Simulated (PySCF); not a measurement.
# Excited-state calculation, with input and output: CH$_{5}$B

CH$_{5}$B, SMILES BC, computed with TDDFT PBE0/aug-cc-pVTZ, vertical, gas phase, core orbitals frozen in the response (PySCF 2.14.0).

The geometry comes from this level: PBE0-D3(BJ)/def2-SVP.

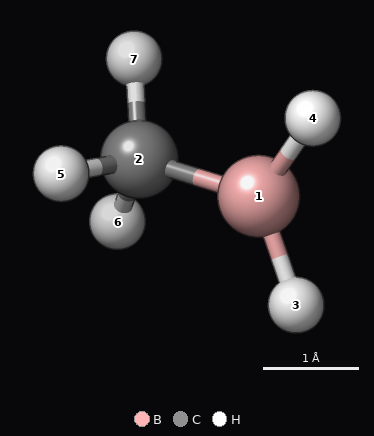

The structure as given in the input (ball-and-stick view, seen at a tilt; atoms are numbered from 1 in the order of the input). Bond lengths as drawn: B–C 1.55 Å, B–H 1.21 Å and C–H 1.10 to 1.11 Å.

The input:
```
{"job": {"kind": "uv", "xc": "PBE0", "basis": "aug-cc-pVTZ"}, "charge": 0, "multiplicity": 1}
B      0.890069     0.065949    -0.029259
C     -0.653446    -0.092235    -0.092872
H      1.607233    -0.879696     0.216477
H      1.406312     1.155701    -0.149345
H     -0.955452     0.083035     0.963548
H     -1.018456    -1.097582    -0.347255
H     -1.177731     0.672619    -0.684014
```

The first line tells a small driver script what to run in PySCF; the rest is the geometry in Å.

Machine: 1 CPU thread, shared host.

Launch command:
```bash
OMP_NUM_THREADS=1 python <driver script> task.json out
```

The program's output:
```
coarse grid: 5272 points
cycle   1  E = -65.8440821302  dE = -1.529e-01  |g| = 2.996e-01  |ddm| = 5.099e+00
cycle   2  E = -65.8418634188  dE =  2.219e-03  |g| = 3.184e-01  |ddm| = 1.139e+00
cycle   3  E = -65.8680995027  dE = -2.624e-02  |g| = 1.457e-02  |ddm| = 5.381e-01
cycle   4  E = -65.8681560579  dE = -5.656e-05  |g| = 5.743e-03  |ddm| = 4.452e-02
cycle   5  E = -65.8681669683  dE = -1.091e-05  |g| = 1.174e-03  |ddm| = 1.487e-02
cycle   6  E = -65.8681673589  dE = -3.906e-07  |g| = 9.425e-05  |ddm| = 2.662e-03
final grid: 49280 points
cycle   7  E = -65.8666771545  dE = -3.542e-05  |g| = 5.059e-03  |ddm| = 2.090e-01
cycle   8  E = -65.8666757375  dE =  1.417e-06  |g| = 5.595e-03  |ddm| = 1.850e-02
cycle   9  E = -65.8666835516  dE = -7.814e-06  |g| = 1.933e-04  |ddm| = 9.344e-03
cycle  10  E = -65.8666835602  dE = -8.641e-09  |g| = 7.864e-05  |ddm| = 6.219e-04
cycle  11  E = -65.8666835621  dE = -1.904e-09  |g| = 1.130e-05  |ddm| = 1.985e-04
cycle  12  E = -65.8666835621  dE = -3.783e-11  |g| = 1.483e-06  |ddm| = 2.123e-05
```

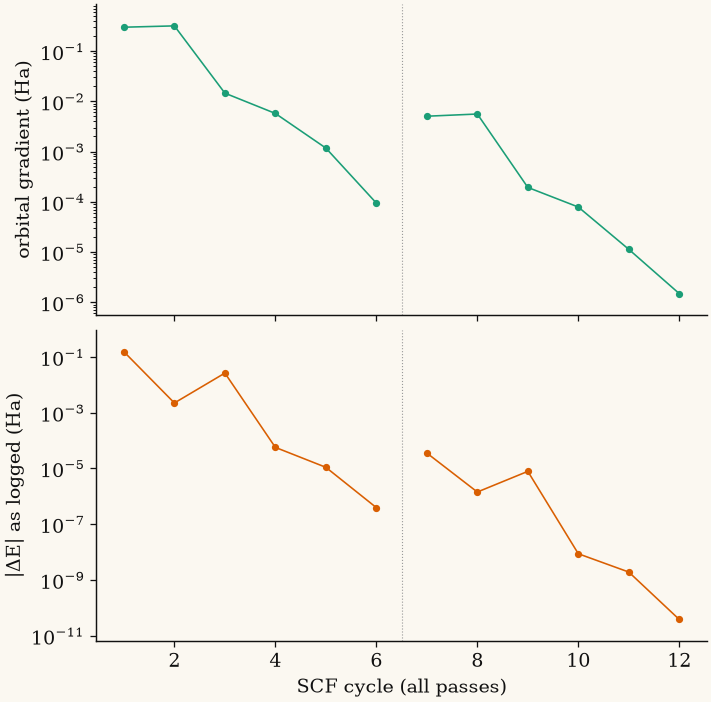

Convergence of the self-consistent field: orbital gradient and size of the energy change against the SCF cycle. The dotted line marks the change from a coarse to the final integration grid. The first 6 cycles use a coarse grid, the final grid takes over at cycle 7, and the field converges after 12 cycles in all.

```
converged SCF energy = -65.8666835621

Static polarisability (au): isotropic 30.368, principal 26.009 30.274 34.822

Singlet excitations
state   eV       nm        f      main configurations
  1   5.7850    214.3   0.00024   H->L 0.99
  2   6.2304    199.0   0.00200   H-1->L 0.98
  3   7.9902    155.2   0.00359   H->L+1 0.97
  4   8.4658    146.5   0.02350   H-1->L+1 0.97
  5   8.6120    144.0   0.06077   H->L+2 0.97
  6   8.6941    142.6   0.08244   H->L+3 0.83, H-2->L 0.15
  7   8.7746    141.3   0.00089   H-3->L 0.84, H->L+4 0.13
  8   8.8277    140.4   0.00042   H->L+4 0.84, H-3->L 0.14
  9   8.8883    139.5   0.04810   H-2->L 0.80, H->L+3 0.15
 10   9.1477    135.5   0.13133   H-1->L+2 0.96

Triplet excitations (Tamm-Dancoff, eV): 5.0405 5.5198 7.8559 7.8924
```

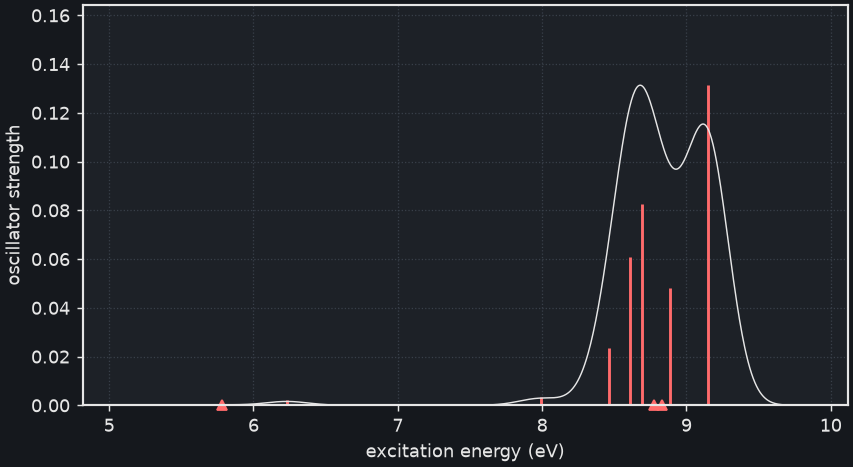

Computed excitations as sticks (degenerate states added up, dark ones marked on the axis), with a Gaussian envelope of 0.35 eV full width at half maximum, scaled to the tallest. Of the 10 states the lowest lies at 5.79 eV (f = 0.000); the strongest line is at 9.15 eV, or 136 nm (f = 0.131).

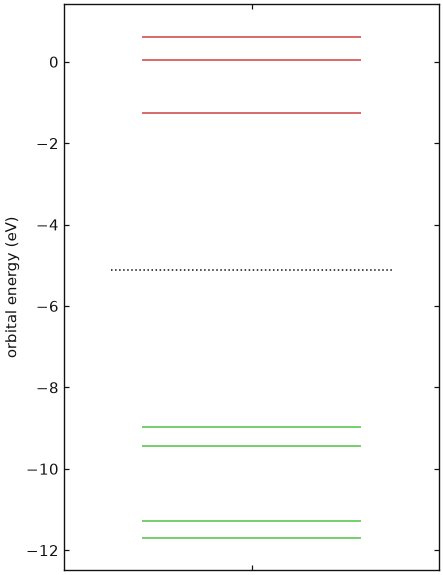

Orbital energies near the frontier; the dotted line parts filled from empty levels, and levels within 0.02 eV of each other stand side by side. Highest filled −8.96 eV, lowest empty −1.25 eV, 7.71 eV apart.

Results in brief:

```tsv
quantity	value
outcome	converged
total energy	−65.866684 hartree
HOMO	−8.96 eV
LUMO	−1.25 eV
dipole moment	0.71 D
mean polarisability	30.37 a.u.
lowest singlet excitation	5.79 eV
wall time	7.6 s
peak memory	0.62 GiB
```

Hardware: one thread of Intel Xeon Platinum 8488C. The machine was shared with other jobs.
